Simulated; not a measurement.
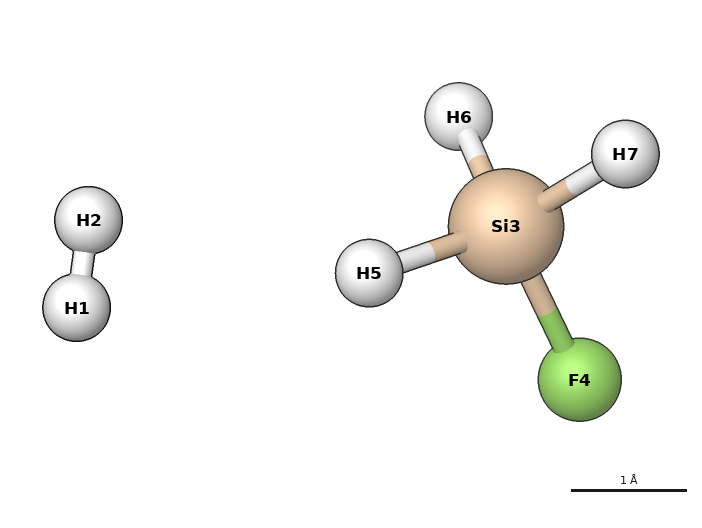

The atoms are numbered. Computed geometry: PBE-D4/def2-SVP optimisation. No frequency run is at hand to confirm it as a minimum.

Which atoms are bonded, and how long are the bonds?

```tsv
bond	length (Å)	order
H1–H2	0.768	single
Si3–F4	1.638	single
Si3–H5	1.501	single
Si3–H6	1.502	single
Si3–H7	1.502	single
```

The run behind this (7 atoms in its input) took 1.5 s of wall time on 2 threads of Intel Xeon 6975P-C. The host was shared with other jobs. The program was a development build.
